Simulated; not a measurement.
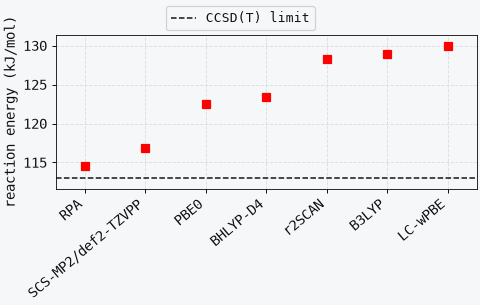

Electronic reaction energy of HfN₂H₄F₂ ([NH2][Hf]([NH2])([F])[F]) + NH₃ (N) → HfN₃H₆F ([NH2][Hf]([NH2])([NH2])[F]) + HF (F) (SMILES in brackets) at several levels (functionals in def2-TZVPP unless a basis is named), isolated molecules at PBE0-D4 triple-zeta geometries, minima by their frequencies, no zero-point or thermal terms. The line is frozen-core CCSD(T) at the basis limit (MP2 extrapolated from triple and quadruple zeta, plus CCSD(T) less MP2 in a smaller set). RPA holds a correlation term that converges slowly with the basis, so part of the distance to the limit is basis error. No dispersion term is added to PBE0, r2SCAN, B3LYP and LC-wPBE. The distance of SCS-MP2/def2-TZVPP to the limit includes basis error. Core potentials past Kr.

What do zero-point energy and temperature add?

Answer. Zero-point change −5.9 kJ/mol; at 298.15 K and 1 bar the CCSD(T) limit plus thermal terms gives an enthalpy of reaction of 108.1 and a free energy of 113.1 kJ/mol (harmonic PBE0-D4 modes, ideal gas).

Give the values.

Answer.
```tsv
level	kJ/mol	less CCSD(T) limit
RPA	114.5	1.6
SCS-MP2/def2-TZVPP	116.8	3.8
PBE0	122.5	9.6
BHLYP-D4	123.4	10.4
r2SCAN	128.3	15.3
B3LYP	129.0	16.0
LC-wPBE	130.0	17.0
CCSD(T) limit	113.0	0.0
```

Caveats: outer-core shells are correlated without core-valence functions, which makes the correlated values less sure; spin-orbit coupling is left out, and with Hf it can shift these values.
